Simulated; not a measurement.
C2H6KSi (SMILES CC[SiH][K]) (doublet)

```yaml
atoms:
  - { symbol: C, position_ang: [0.6702, 1.2189, -0.4537] }
  - { symbol: C, position_ang: [0.2463, 0.0005, 0.3635] }
  - { symbol: K, position_ang: [2.7113, -1.9423, -2.8369] }
  - { symbol: Si, position_ang: [0.9157, -1.6912, -0.3207] }
  - { symbol: H, position_ang: [0.2792, 2.1694, -0.0477] }
  - { symbol: H, position_ang: [1.7714, 1.3112, -0.4920] }
  - { symbol: H, position_ang: [0.3165, 1.1424, -1.4984] }
  - { symbol: H, position_ang: [0.5839, 0.1141, 1.4113] }
  - { symbol: H, position_ang: [-0.8579, -0.0533, 0.4138] }
  - { symbol: H, position_ang: [0.3282, -2.6646, 0.6942] }
```

Geometry: r2SCAN-D4/def2-SVP.

All numbers below come from isolated molecule in a Gaussian basis; Kohn-Sham density functional theory, functional PBE0.

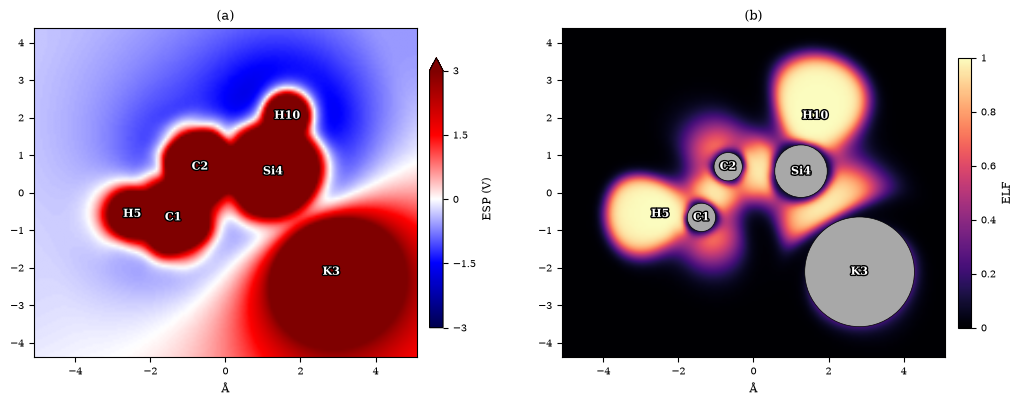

Figure 1. (a) molecular electrostatic potential; (b) ELF on the plane of atoms C1, C2 and Si4. Grey discs cover the atomic cores in the ELF map.

> What does the map show?

- Atoms in the plane: C, K, Si and H.
- C–C (1.53 Å): the ELF peaks at about 0.95 between the atoms; a shared electron pair.
- C–Si (1.94 Å): the ELF peaks at about 0.95 between the atoms; a shared electron pair.
- K–Si (3.10 Å): the ELF peaks at about 0.95 in the valence shell of Si, 1.1 Å from its nucleus, and is about 0.40 at the midpoint.
- C–H (1.11 Å): the ELF climbs to about 1 towards the hydrogen, as it does in any bond to H: an ordinary covalent bond to hydrogen.
- Si–H (1.52 Å): the ELF climbs to about 1 towards the hydrogen.
- In this plane, outside the dense part of the molecule, the potential is most negative (−1.7 V) near H10.

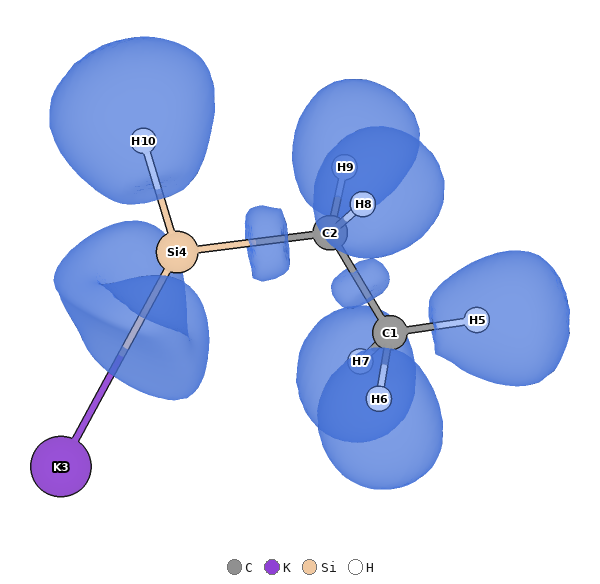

Figure 2. Isosurface of the ELF at 0.85 (blue), seen at a tilt. Core shells and regions of very low density are left out.

> What do the ELF domains correspond to?

The surface consists of one region between bonded C–C atoms (shared pairs), one region between bonded C–Si atoms (shared pairs), six regions around hydrogen nuclei and one lobe of the valence shell of Si pointing towards K.

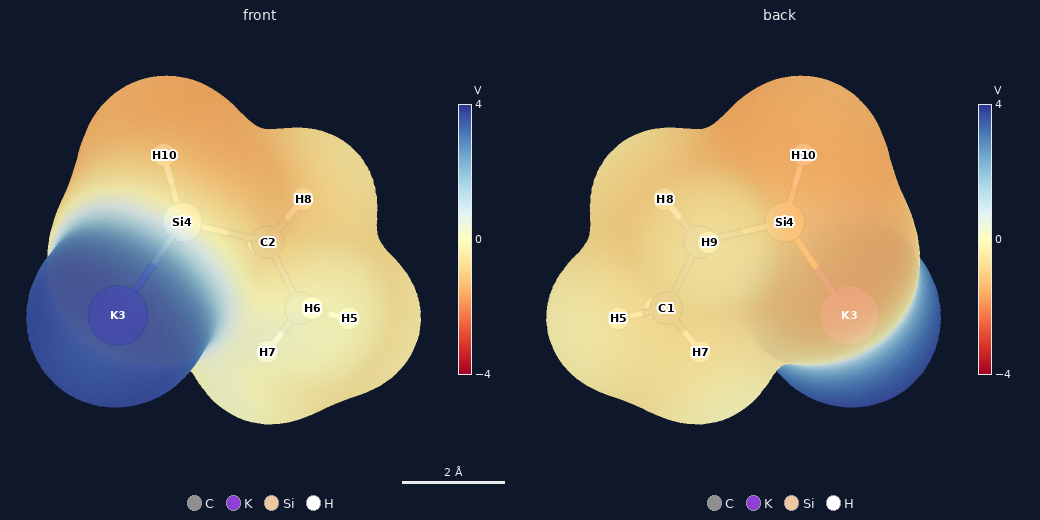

Figure 3. The molecular electrostatic potential painted on the density surface at 0.001 e/bohr³, seen from the front and from behind; the colour scale runs from red (negative) to blue (positive).

> Where is the surface potential most negative and most positive?

The most negative region (about −1.6 V) lies over H10, the most positive (about +3.7 V) over K3.

> What dipole moment does the calculation give?

Its dipole moment is 9.61 D.

Run time: the run behind this (10 atoms in its input) took 15 s (wall time) on 2 threads of Arm Neoverse V1. Launch command: `dft run input.yaml --threads 2 --pin off --max-ram 4350MiB --events-out events.jsonl --progress --plain --runs-dir runs`. The host was shared, so the time is rough. The program was a development build.
